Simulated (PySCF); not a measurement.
NMR shielding calculation, with input and output: C₃H₅F₂O₃S (charge −1)

- system: C₃H₅F₂O₃S, charge −1, SMILES O=S(=O)([O-])CCC(F)F
- method: GIAO PBE0/pcSseg-1 NMR shielding, non-relativistic, gas phase (PySCF 2.14.0)

The geometry comes from this level: GFN2-xTB. Figures and captions count atoms from 1; the log counts them from 0 in places.

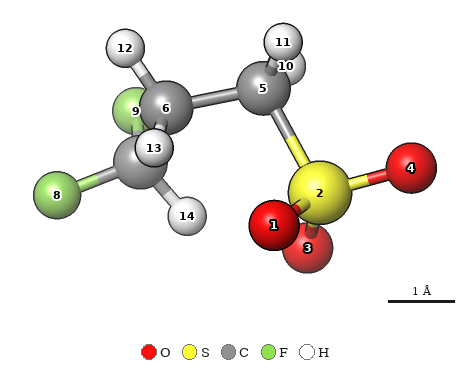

Fig. 1: The structure as given in the input (ball-and-stick view, seen at a tilt; atoms are numbered from 1 in the order of the input). Bond lengths as drawn: C–C 1.51 Å, C–F 1.37 Å, C–H 1.08 to 1.10 Å, C–S 1.85 Å and O–S 1.46 Å.

The input:
```
{"job": {"kind": "nmr", "xc": "PBE0", "basis": "pcSseg-1"}, "charge": -1, "multiplicity": 1}
O      2.093585    -0.905542    -0.440207
S      1.721841     0.398213     0.101488
O      1.327563     1.365967    -0.924020
O      2.661835     0.929388     1.080110
C      0.179692     0.060458     1.062437
C     -0.712757    -0.757871     0.161268
C     -1.265622     0.114181    -0.945228
F     -1.865949    -0.636403    -1.920164
F     -2.274677     0.916597    -0.479727
H     -0.250353     1.016181     1.343343
H      0.494542    -0.492407     1.940798
H     -1.543448    -1.234253     0.694781
H     -0.083236    -1.520260    -0.304886
H     -0.483694     0.745279    -1.392159
```

The first line tells a small driver script what to run in PySCF; the rest is the geometry in Å.

Hardware: 1 CPU thread, shared host.

Launch command:
```bash
OMP_NUM_THREADS=1 python <driver script> task.json out
```

The program's output:
```
coarse grid: 13416 points
cycle   1  E = -939.6872810979  dE =  2.013e+00  |g| = 1.439e+00  |ddm| = 3.628e+00
cycle   2  E = -939.1424903086  dE =  5.448e-01  |g| = 2.287e+00  |ddm| = 2.939e+00
cycle   3  E = -940.0354427003  dE = -8.930e-01  |g| = 1.924e-01  |ddm| = 2.012e+00
cycle   4  E = -940.0433018111  dE = -7.859e-03  |g| = 6.591e-02  |ddm| = 2.216e-01
cycle   5  E = -940.0442260675  dE = -9.243e-04  |g| = 1.940e-02  |ddm| = 5.887e-02
cycle   6  E = -940.0442941878  dE = -6.812e-05  |g| = 6.121e-03  |ddm| = 1.960e-02
cycle   7  E = -940.0442998508  dE = -5.663e-06  |g| = 2.226e-03  |ddm| = 5.794e-03
final grid: 129064 points
cycle   8  E = -940.1440341368  dE = -3.574e-05  |g| = 1.339e-02  |ddm| = 2.743e-02
cycle   9  E = -940.1439908132  dE =  4.332e-05  |g| = 2.011e-02  |ddm| = 2.669e-02
cycle  10  E = -940.1440683377  dE = -7.752e-05  |g| = 1.857e-03  |ddm| = 1.639e-02
cycle  11  E = -940.1440689508  dE = -6.131e-07  |g| = 3.859e-04  |ddm| = 1.738e-03
cycle  12  E = -940.1440689727  dE = -2.196e-08  |g| = 2.018e-04  |ddm| = 4.408e-04
cycle  13  E = -940.1440689797  dE = -6.960e-09  |g| = 4.487e-05  |ddm| = 1.719e-04
cycle  14  E = -940.1440689800  dE = -3.329e-10  |g| = 1.499e-05  |ddm| = 4.007e-05
```

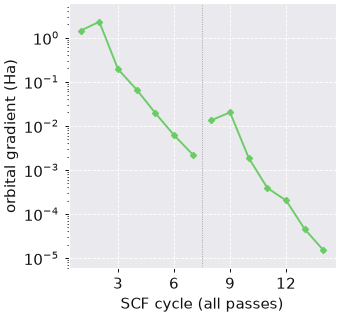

Fig. 2: Convergence of the self-consistent field: orbital gradient against the SCF cycle. The dotted line marks the change from a coarse to the final integration grid. The first 7 cycles use a coarse grid, the final grid takes over at cycle 8, and the field converges after 14 cycles in all.

```
converged SCF energy = -940.1440689800

GIAO shielding tensors (ppm)
atom      isotropic    diamagn.    paramagn.     s11        s22        s33       span
  0 O      121.699     404.438    -282.738     76.478    102.368    186.252    109.774
  1 S      188.450    1049.336    -860.886     49.298    238.444    277.609    228.311
  2 O       99.190     405.201    -306.011     57.042     91.332    149.196     92.154
  3 O      111.344     399.613    -288.270     65.786    103.619    164.626     98.840
  4 C      134.907     256.261    -121.354    113.180    120.860    170.680     57.500
  5 C      151.186     252.151    -100.965    142.011    146.736    164.811     22.800
  6 C       60.061     245.508    -185.446     38.911     60.611     80.662     41.752
  7 F      317.915     473.032    -155.117    199.401    346.844    407.500    208.099
  8 F      323.814     474.884    -151.071    229.842    354.205    387.394    157.552
  9 H       29.567      33.238      -3.672     26.602     29.851     32.247      5.645
 10 H       29.782      32.654      -2.872     25.749     29.394     34.203      8.454
 11 H       30.188      31.082      -0.895     26.271     29.044     35.248      8.977
 12 H       28.453      32.367      -3.914     24.021     28.876     32.463      8.442
 13 H       22.746      29.552      -6.807     16.936     21.108     30.193     13.258
```

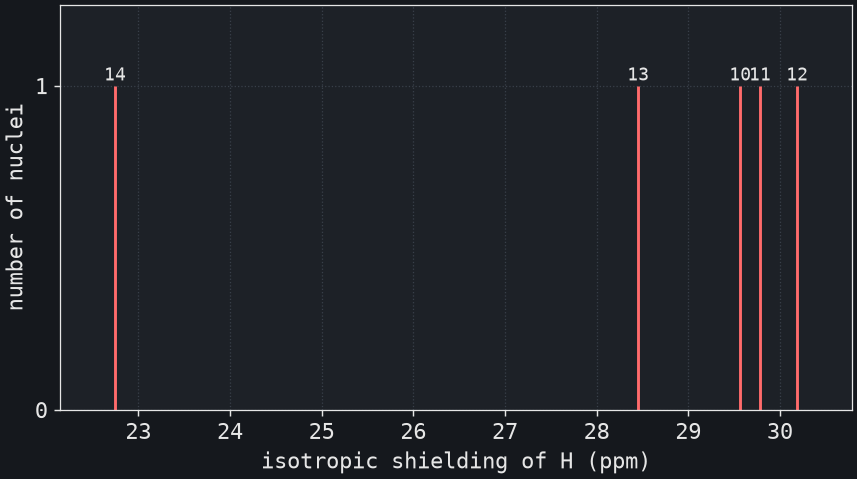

Fig. 3: Isotropic shieldings of the hydrogen nuclei in this fixed geometry, labelled by atom number; shielding grows to the right, so chemical shift grows to the left. The least shielded is H14 (22.7 ppm), the most shielded H12 (30.2 ppm).

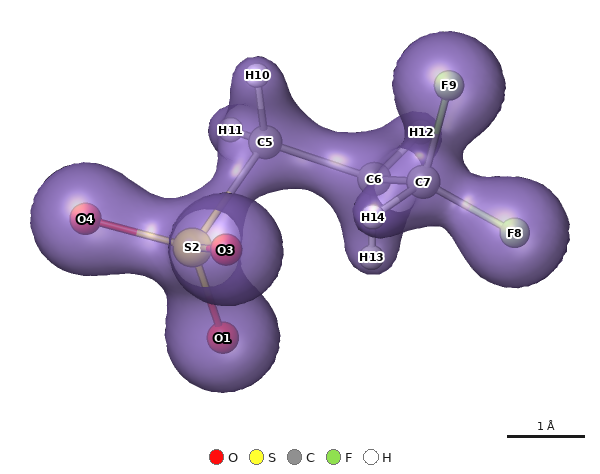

Fig. 4: Isosurface of the total electron density at 1 e/Å³ (purple), seen at an oblique angle. At this value the surface is in one piece. On the grid the lowest density along these lines, outside the cores, is 1.7 e/Å³ (C–F, 1.37 Å), 2 e/Å³ (S–O, 1.46 Å), 1.7 e/Å³ (C–C, 1.51 Å) and 1.3 e/Å³ (C–S, 1.85 Å).

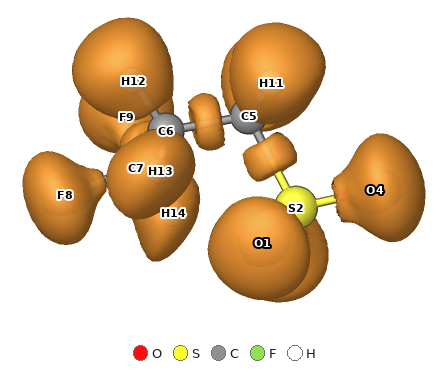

Fig. 5: Isosurface of the electron localisation function at 0.75 (orange), seen at a tilt. Core shells and regions of very low density are left out.

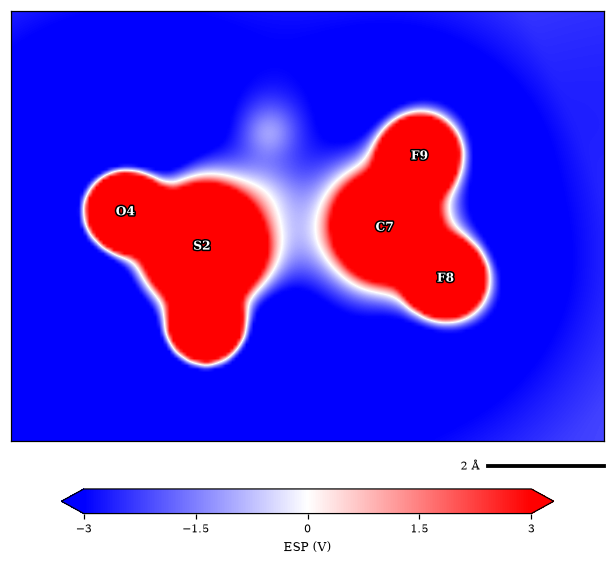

Fig. 6: Molecular electrostatic potential on the plane of atoms F8, C7 and F9.

Summary:

```csv
quantity,value
outcome,converged
total energy,−940.144069 hartree
HOMO,−2.45 eV
LUMO,5.27 eV
"isotropic shielding, O",99.2 to 121.7 ppm
"isotropic shielding, S",188.5 ppm
"isotropic shielding, C",60.1 to 151.2 ppm
"isotropic shielding, F",317.9 to 323.8 ppm
"isotropic shielding, H",22.7 to 30.2 ppm
wall time,32 s
peak memory,0.87 GiB
```

Hardware used: one thread of Arm Neoverse V1. The machine was shared with other jobs.
